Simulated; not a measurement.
# Simulated STM of Pd(100)-(2x1)-Ag surface alloy, part 2 of 3

Wanted: filled- and empty-state images of Pd(100)-(2x1)-Ag surface alloy.

Plane-wave DFT, PBE, built-in PAW (the session's first sound run).

So far, work function, upper face (eV): step 2 (relaxing the slab) 4.84.

### Step 3. Images and spectra

This step: plane-wave DFT, PBE, built-in PAW; Tersoff-Hamann images.

In the Tersoff-Hamann model the current follows the density of the states between the Fermi level and the bias, at the tip's place. That density is a faint tail, so the mesh is dense, empty bands are added and converged tightly, and narrow windows give the spectrum.

Input file input.yaml:

```yaml
crystal:
  lattice:
    - [5.5012907576, 0.0, 0.0]
    - [0.0, 2.7506453788, 0.0]
    - [0.0, 0.0, 23.231]
  atoms:
    - { symbol: Pd, position: [0.25, 0.5, 0.3658904051] }
    - { symbol: Pd, position: [0.75, 0.5, 0.3658904051] }
    - { symbol: Pd, position: [0.0, 0.0, 0.4496147389] }
    - { symbol: Pd, position: [0.5, 0.0, 0.4496147389] }
    - { symbol: Pd, position: [0.2513428469, 0.5, 0.5362569477] }
    - { symbol: Pd, position: [0.7486571531, 0.5, 0.5362569477] }
    - { symbol: Pd, position: [0.0, 0.0, 0.6212434354] }
    - { symbol: Ag, position: [0.5, 0.0, 0.6281479116] }
kpoints:
  mp_grid: { grid: [12, 22, 1] }
hamiltonian:
  xc: pbe
scf:
  occupations: { method: fermi_dirac, width: 0.05 }
  convergence: { dr2_threshold: 1.0e-09 }
  n_extra_bands: 18
efield:
  axis: 3
  dipole_correction: true
  ramp_position: 0.97
  ramp_width: 0.06
output:
  band_densities:
    - { e_range: [-0.1, 0] }
    - { e_range: [-0.5, 0] }
    - { e_range: [-1.0, 0] }
    - { e_range: [0, 0.1] }
    - { e_range: [0, 0.5] }
    - { e_range: [0, 1.0] }
    - { e_range: [-2.0, -1.8] }
    - { e_range: [-1.8, -1.6] }
    - { e_range: [-1.6, -1.4] }
    - { e_range: [-1.4, -1.2] }
    - { e_range: [-1.2, -1.0] }
    - { e_range: [-1.0, -0.8] }
    - { e_range: [-0.8, -0.6] }
    - { e_range: [-0.6, -0.4] }
    - { e_range: [-0.4, -0.2] }
    - { e_range: [-0.2, 0.0] }
    - { e_range: [0.0, 0.2] }
    - { e_range: [0.2, 0.4] }
    - { e_range: [0.4, 0.6] }
    - { e_range: [0.6, 0.8] }
    - { e_range: [0.8, 1.0] }
    - { e_range: [1.0, 1.2] }
    - { e_range: [1.2, 1.4] }
    - { e_range: [1.4, 1.6] }
    - { e_range: [1.6, 1.8] }
    - { e_range: [1.8, 2.0] }
  band_residual_tolerance: 0.0001
  dos: { projected: true, e_range: [-5, 4] }
  write_potential: true
  write_density: true
  volumetric_format: npy
```

Started as:

```bash
$ dft run input.yaml --threads 4 --pin off --max-ram 6144MiB --backend cpu --events-out ev --progress --plain --runs-dir out
```

Numbers of over 12 decimals in the logs are rounded to 6 here.

What it wrote:

```text
[...]
Crystal: 8 atoms, lattice volume = 351.534 Å³
Basis set: ecut = 420 eV, 6863 PW (Γ)
Bands: 91, of which v1, the nominal top of the filled ones, is band 73 counted from 1 (72 counted from 0)
Symmetry: 4 space group operations
[...]
k-points: 84 of 264
[...]
SCF iter   1: F=—  HF=-56398.051364 eV  |F-HF|=—  |Δ(HF+E_count)|=         —  Δρ=8.71e-3  dr2=1.48e0  ethr=1.77e-3  p=0.022 e·Å  D=1.12e-2 V/Å  ΔV_dip=-0.26 eV  dr2_dipole=2.23e-1  V_vac-E_F(+/−)=4.64/4.91 eV  ⟨swp⟩=8.6  Hψ=35247  notcnv=0  defer=314
[...]
SCF iter  16: F=-56398.009083 eV  HF=-56398.009083 eV  |F-HF|=8.80e-10  |Δ(HF+E_count)|=   1.79e-9  Δρ=2.11e-7  dr2=3.08e-10  ethr=1.00e-12  p=0.022 e·Å  D=1.16e-2 V/Å  ΔV_dip=-0.27 eV  dr2_dipole=1.17e-14  V_vac-E_F(+/−)=4.84/5.11 eV  ⟨swp⟩=4.8  Hψ=14876  notcnv=0
SCF 1 converged in 16 iterations: F = -56398.009083 eV  dr2 = 3.08e-10
[...]
SCF converged after 16 iterations
Free energy (F): -56398.009083 eV
[...]
Internal energy: -56397.866961 eV  (E = F + TS)
E sigma→0 (E₀):  -56397.938022 eV
Entropy (-TS):   -0.142122 eV (-17.765 meV/atom)
Fermi energy:    3.352767 eV
Dipole field:    D = 0.011555 V/Å  (p = 0.022448 e·Å, saw-weighted, corrected)
Work function:   Φ+ = 4.8447 eV   Φ− = 5.1131 eV
[...]
--- Band table (eV; the first three rows and the last of 84) ---
  k-point 0: bands = [... 69 lower, 3.0612, 3.1242, 3.2837, 3.3479, 3.3987, 3.4698, 4.2458, 4.9669, ... 14 higher]
  k-point 1: bands = [... 69 lower, 3.0357, 3.0422, 3.2238, 3.3193, 3.3635, 3.4199, 4.3699, 5.1289, ... 14 higher]
  k-point 2: bands = [... 69 lower, 3.0045, 3.0212, 3.1848, 3.2128, 3.2606, 3.4515, 4.6729, 5.4997, ... 14 higher]
  k-point 83: bands = [... 69 lower, 3.3587, 3.3930, 3.4378, 6.3930, 6.6031, 6.7430, 6.7435, 7.4534, ... 14 higher]
--- Band densities, each state counted as filled ---
  window                                       electrons  max residual (eV)  cut levels
  e_range: [-0.1, 0]                            2.136364             5.5e-6           0
  e_range: [-0.5, 0]                            9.106061             5.5e-6           0
  e_range: [-1, 0]                             18.143939             5.5e-6           0
  e_range: [0, 0.1]                             1.553030             1.5e-5           0
  e_range: [0, 0.5]                             3.409091             4.0e-5           0
  e_range: [0, 1]                               4.378788             4.8e-5           0
  e_range: [-2, -1.8]                           3.007576             3.0e-6           0
  e_range: [-1.8, -1.6]                         3.371212             2.9e-6           0
  e_range: [-1.6, -1.4]                         3.113636             2.8e-6           0
  e_range: [-1.4, -1.2]                         3.098485             2.3e-6           0
  e_range: [-1.2, -1]                           3.469697             2.5e-6           0
  e_range: [-1, -0.8]                           3.598485             2.2e-6           0
  e_range: [-0.8, -0.6]                         3.575758             2.4e-6           0
  e_range: [-0.6, -0.4]                         3.742424             3.0e-6           0
  e_range: [-0.4, -0.2]                         3.257576             3.0e-6           0
  e_range: [-0.2, 0]                            3.969697             5.5e-6           0
  e_range: [0, 0.2]                             2.378788             4.0e-5           0
  e_range: [0.2, 0.4]                           0.613636             3.6e-5           0
  e_range: [0.4, 0.6]                           0.606061             4.5e-5           0
  e_range: [0.6, 0.8]                           0.424242             4.8e-5           0
  e_range: [0.8, 1]                             0.356061             4.6e-5           0
  e_range: [1, 1.2]                             0.590909             4.2e-5           0
  e_range: [1.2, 1.4]                           0.303030             4.3e-5           0
  e_range: [1.4, 1.6]                           0.515152             4.2e-5           0
  e_range: [1.6, 1.8]                           0.560606             3.9e-5           0
  e_range: [1.8, 2]                             0.439394             4.7e-5           0
```

Run time: 2.4 min. Hardware: 4 threads of Arm Neoverse V1, shared host; peak memory 2.8 GiB.

In the SCF lines HF is the Harris–Foulkes energy and dr2 the Hartree energy of the density residual, in eV; the loop may stop once dr2 is under the threshold and the program's other checks hold. Hψ counts applications of the Hamiltonian.

Numbers from this step:

* energy at zero smearing: -56397.9380 eV
* work function, upper face: 4.845 eV
* work function, lower face: 5.113 eV
* dipole along the normal: 0.02245 e·Å
* decay constant at -0.1 V: 1.148 Å⁻¹
* decay constant at -0.5 V: 1.191 Å⁻¹
* decay constant at -1 V: 1.224 Å⁻¹
* decay constant at +0.1 V: 1.143 Å⁻¹
* decay constant at +0.5 V: 1.138 Å⁻¹
* decay constant at +1 V: 1.108 Å⁻¹
* step between the vacuum levels: -0.2684 eV

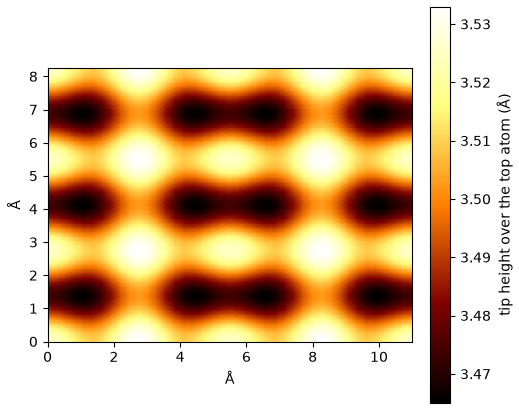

Tip height over the top atom over a1 and a2. Constant current at the density 9.010e-06 e/Å^3, sample bias +0.1 V. The cell is repeated, with its origin at the lower left corner.

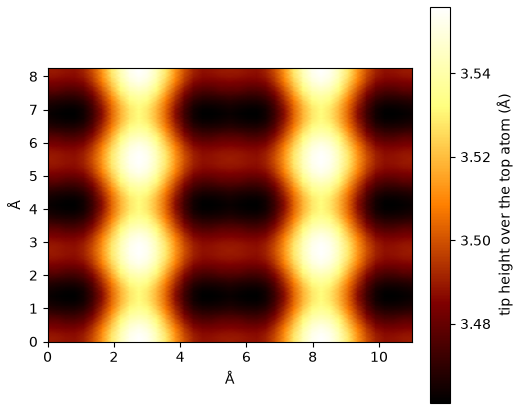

Tip height over the top atom over a1 and a2. Constant current at the density 1.005e-04 e/Å^3, sample bias +1 V. The cell is repeated, with its origin at the lower left corner.

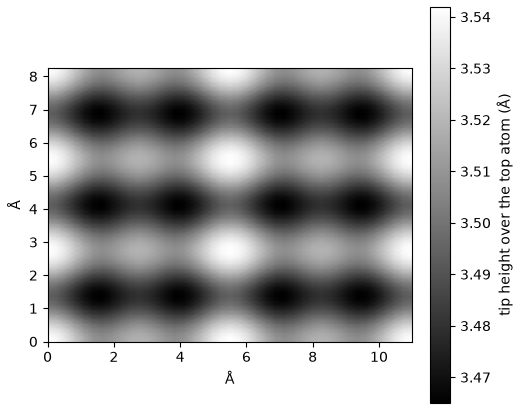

Tip height over the top atom over a1 and a2. Constant current at the density 1.364e-05 e/Å^3, sample bias -0.1 V. The cell is repeated, with its origin at the lower left corner.

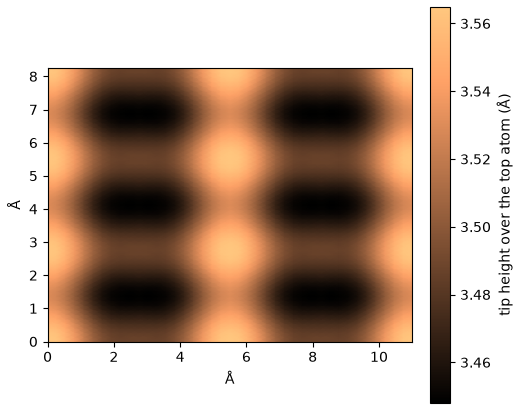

Tip height over the top atom over a1 and a2. Constant current at the density 4.386e-05 e/Å^3, sample bias -0.5 V. The cell is repeated, with its origin at the lower left corner.

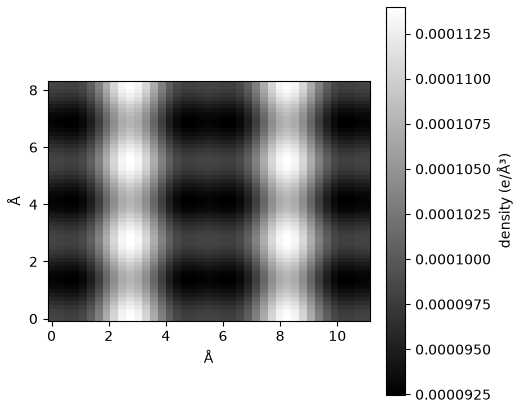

Density over a1 and a2. Constant height 3.5 Å over the top atom, sample bias +1 V. The cell is repeated, with its origin at the lower left corner.

Table of local density of states 4 A over the top atom by energy, zero at the Fermi level; values in e/(Å³ eV):

| energy (eV) | mean over the cell | over Ag (atom 8) | over Pd (atom 7) |
| --- | --- | --- | --- |
| -1.90 | 4.9e-6 | 6.0e-6 | 4.3e-6 |
| -1.70 | 5.6e-6 | 7.8e-6 | 4.1e-6 |
| -1.50 | 5.9e-6 | 7.8e-6 | 4.7e-6 |
| -1.30 | 8.4e-6 | 1.3e-5 | 3.9e-6 |
| -1.10 | 1.6e-5 | 2.1e-5 | 1.1e-5 |
| -0.90 | 2.0e-5 | 2.2e-5 | 1.9e-5 |
| -0.70 | 1.9e-5 | 1.7e-5 | 2.4e-5 |
| -0.50 | 2.8e-5 | 2.3e-5 | 3.5e-5 |
| -0.30 | 1.8e-5 | 1.8e-5 | 2.0e-5 |
| -0.10 | 3.7e-5 | 3.7e-5 | 4.0e-5 |
| -0.05 | 4.4e-5 | 4.5e-5 | 4.6e-5 |
| 0.05 | 2.9e-5 | 3.1e-5 | 2.9e-5 |
| 0.10 | 2.7e-5 | 2.7e-5 | 2.9e-5 |
| 0.30 | 2.3e-5 | 2.5e-5 | 2.1e-5 |
| 0.50 | 4.0e-5 | 4.6e-5 | 3.8e-5 |
| 0.70 | 3.3e-5 | 3.8e-5 | 3.0e-5 |
| 0.90 | 4.4e-5 | 4.8e-5 | 4.3e-5 |
| 1.10 | 1.0e-4 | 1.1e-4 | 9.6e-5 |
| 1.30 | 1.0e-4 | 1.1e-4 | 9.3e-5 |
| 1.50 | 7.1e-5 | 7.7e-5 | 6.9e-5 |
| 1.70 | 1.9e-4 | 2.3e-4 | 1.7e-4 |
| 1.90 | 1.2e-4 | 1.3e-4 | 1.1e-4 |

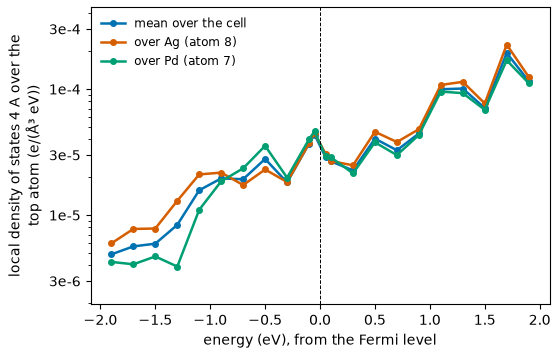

Local density of states 4 A over the top atom, plotted against energy.

States from 0 to 0.5 eV. The planar mean of the window's density by height over the top atom:

```
height over the top atom (Å)  planar mean of the window's density (e/Å³)
                        1.50                                     0.00308
                        1.75                                     0.00196
                        2.00                                     0.00121
                        2.25                                      7.3e-4
                        2.50                                      4.4e-4
                        2.75                                      2.6e-4
                        3.00                                      1.5e-4
                        3.25                                      8.8e-5
                        3.50                                      5.0e-5
                        3.75                                      2.9e-5
                        4.00                                      1.6e-5
                        4.25                                      9.2e-6
                        4.50                                      5.2e-6
                        4.75                                      2.9e-6
                        5.00                                      1.6e-6
                        5.25                                      9.0e-7
                        5.50                                      5.0e-7
                        5.75                                      2.8e-7
                        6.00                                      1.5e-7
                        6.25                                      8.6e-8
                        6.50                                      4.8e-8
                        6.75                                      2.7e-8
                        7.00                                      1.5e-8
```

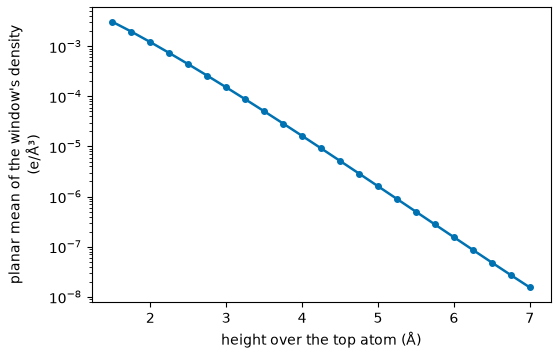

Planar mean of the window's density against height over the top atom.

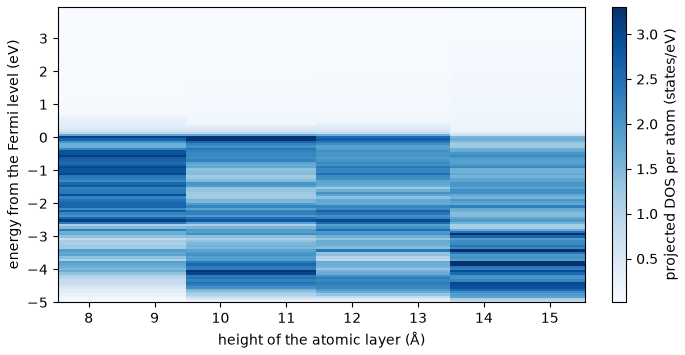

Projected DOS per atom over height of the atomic layer and energy from the Fermi level. Layers: Pd2 Pd2 Pd2 AgPd from below.

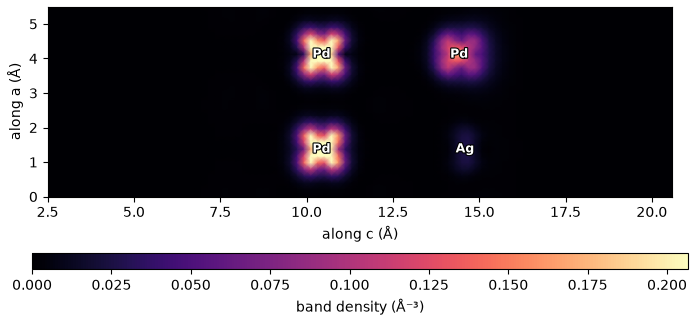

Band density in the ca plane at fractional y = 0.000, with atoms of Pd and Ag within 0.2 Å of it. The map starts off the cell's origin, so that atoms lie inside it. The far vacuum is left out of the map.

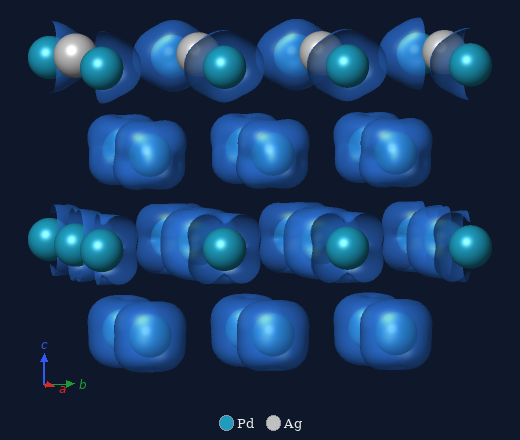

Surface of band density = 0.034 Å⁻³, which holds about 70 % of the integral of its size. 1×3×1 cells are drawn.

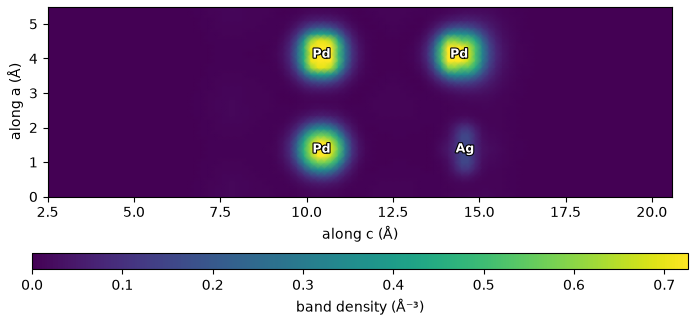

Band density in the ca plane at fractional y = 0.000, with atoms of Pd and Ag within 0.2 Å of it. The map starts off the cell's origin, so that atoms lie inside it. The far vacuum is left out of the map.

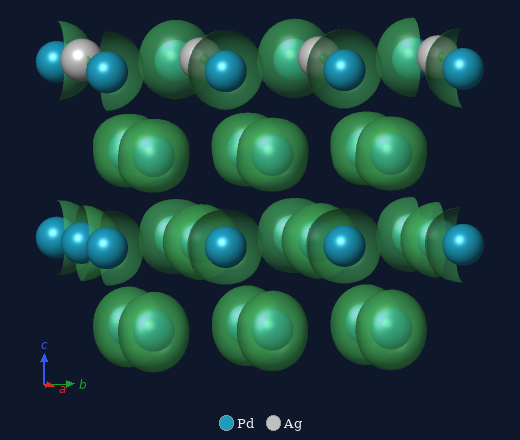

Surface of band density = 0.13 Å⁻³, which holds about 70 % of the integral of its size. 1×3×1 cells are drawn.

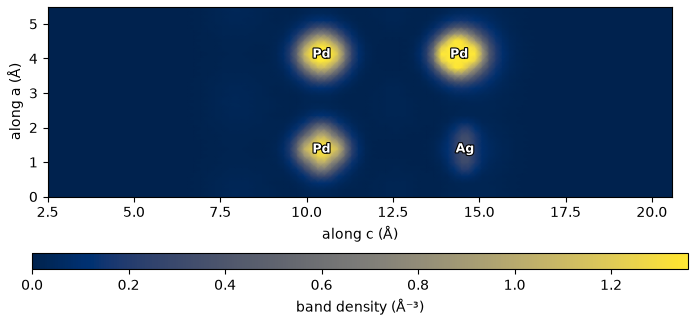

Band density in the ca plane at fractional y = 0.000, with atoms of Pd and Ag within 0.2 Å of it. The map starts off the cell's origin, so that atoms lie inside it. The far vacuum is left out of the map.

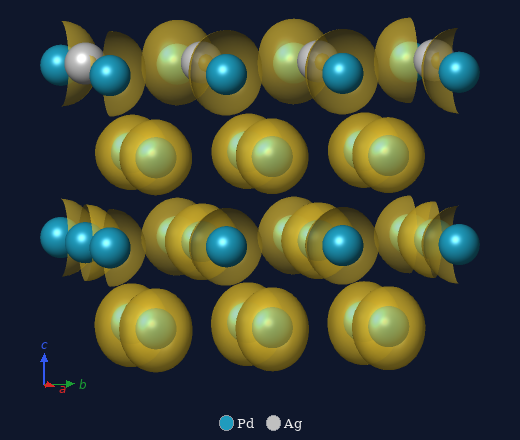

Surface of band density = 0.23 Å⁻³, which holds about 70 % of the integral of its size. 1×3×1 cells are drawn.

By hand: a state at energy E under a flat barrier decays with κ = 0.512 √(barrier in eV) Å⁻¹. For the window at +0.1 V the mean barrier is 4.84 − (+0.05) = 4.79 eV, so κ = 1.12 Å⁻¹ for states at the zone centre; the fit gives 1.14 Å⁻¹. It is larger, as for states with momentum along the surface, which decay faster.

Over the biases and setpoints the corrugation runs from 0.069 to 0.12 Å.

### Step 4. Varying the input

A run with a changed input: it repeats the earlier run that gave the images with kpoints.mp_grid.grid from [12, 22, 1] to [3, 6, 1]; its output block differs too.

input.yaml, the sections that differ from step 3:

```yaml
kpoints:
  mp_grid: { grid: [3, 6, 1] }
output:
  band_densities: [{ e_range: [-0.5, 0] }, { e_range: [0, 0.5] }]
  write_potential: true
  write_density: true
  volumetric_format: npy
# crystal, hamiltonian, scf, efield: as in step 3
```

What it wrote:

```text
[...]
Crystal: 8 atoms, lattice volume = 351.534 Å³
Basis set: ecut = 420 eV, 6863 PW (Γ)
Bands: 91, of which v1, the nominal top of the filled ones, is band 73 counted from 1 (72 counted from 0)
Symmetry: 4 space group operations
[...]
k-points: 8 of 18
[...]
SCF iter   1: F=—  HF=-56398.009390 eV  |F-HF|=—  |Δ(HF+E_count)|=         —  Δρ=9.53e-3  dr2=1.32e0  ethr=1.77e-3  p=0.022 e·Å  D=1.12e-2 V/Å  ΔV_dip=-0.26 eV  dr2_dipole=2.11e-1  V_vac-E_F(+/−)=4.67/4.93 eV  ⟨swp⟩=8.5  Hψ=3345  notcnv=0  defer=29
[...]
SCF iter  17: F=-56397.970659 eV  HF=-56397.970659 eV  |F-HF|=1.46e-11  |Δ(HF+E_count)|=   2.15e-9  Δρ=1.74e-7  dr2=2.02e-10  ethr=1.00e-12  p=0.021 e·Å  D=1.07e-2 V/Å  ΔV_dip=-0.25 eV  dr2_dipole=1.40e-11  V_vac-E_F(+/−)=4.81/5.06 eV  ⟨swp⟩=14.2  Hψ=2664  notcnv=0
SCF 1 converged in 17 iterations: F = -56397.970659 eV  dr2 = 2.02e-10
[...]
SCF converged after 17 iterations
Free energy (F): -56397.970659 eV
[...]
Internal energy: -56397.807227 eV  (E = F + TS)
E sigma→0 (E₀):  -56397.888943 eV
Entropy (-TS):   -0.163433 eV (-20.429 meV/atom)
Fermi energy:    3.365015 eV
Dipole field:    D = 0.010731 V/Å  (p = 0.020847 e·Å, saw-weighted, corrected)
Work function:   Φ+ = 4.8117 eV   Φ− = 5.0610 eV
[...]
--- Band table (eV; the first three rows and the last of 8) ---
  k-point 0: bands = [... 69 lower, 3.1044, 3.1605, 3.3195, 3.3937, 3.4249, 3.4893, 4.2591, 5.0157, ... 14 higher]
  k-point 1: bands = [... 69 lower, 2.9716, 3.1651, 3.2275, 3.3776, 3.4140, 3.4975, 5.3799, 6.1137, ... 14 higher]
  k-point 2: bands = [... 69 lower, 3.1391, 3.3139, 3.3455, 3.3485, 3.5629, 4.6952, 7.1513, 7.1883, ... 14 higher]
  k-point 7: bands = [... 69 lower, 3.3548, 3.4056, 3.5612, 6.0935, 6.1839, 6.5154, 6.6704, 7.1939, ... 14 higher]
--- Band densities, each state counted as filled ---
  window                                       electrons  max residual (eV)  cut levels
  e_range: [-0.5, 0]                            8.888889             4.6e-6           0
  e_range: [0, 0.5]                             2.888889             6.4e-6           0
```

Run time: 13 s. Hardware: 4 threads; peak memory 0.97 GiB.

```csv
quantity,this run,earlier run,difference
"work function, upper face (eV)",4.812,4.845,-0.033
"work function, lower face (eV)",5.061,5.113,-0.052
dipole along the normal (e·Å),0.02085,0.02245,-0.0016
decay constant at -0.5 V (Å⁻¹),1.253,1.191,0.062
"corrugation at -0.5 V, setpoint from 3.5 Å (Å)",0.1028,0.1178,-0.015
decay constant at +0.5 V (Å⁻¹),1.113,1.138,-0.025
"corrugation at +0.5 V, setpoint from 3.5 Å (Å)",0.05303,0.07143,-0.018
```

What moves beyond 0.01 in its unit (for the dipole 0.5 % and 5e-5 e·Å, for corrugations under 0.1 Å a tenth of their size): dipole along the normal (-0.0016 e·Å), decay constant at -0.5 V (+0.0623 Å⁻¹), work function, lower face (-0.0521 eV), work function, upper face (-0.033 eV) and corrugation at +0.5 V, setpoint from 3.5 Å (-0.0184 Å), among others.

The change shows in the results, which are not taken further.

[end of part 2 of 3]

[Logs are printed without paths, hosts, clocks, repeated set-up lines and the standing remarks that a program may print on its own settings, such as how far it seeks lower states.]

[Hosts, paths, dates, database ids (printed as entryN), source tags and the programs' standing remarks are cut or masked in the printed files.]
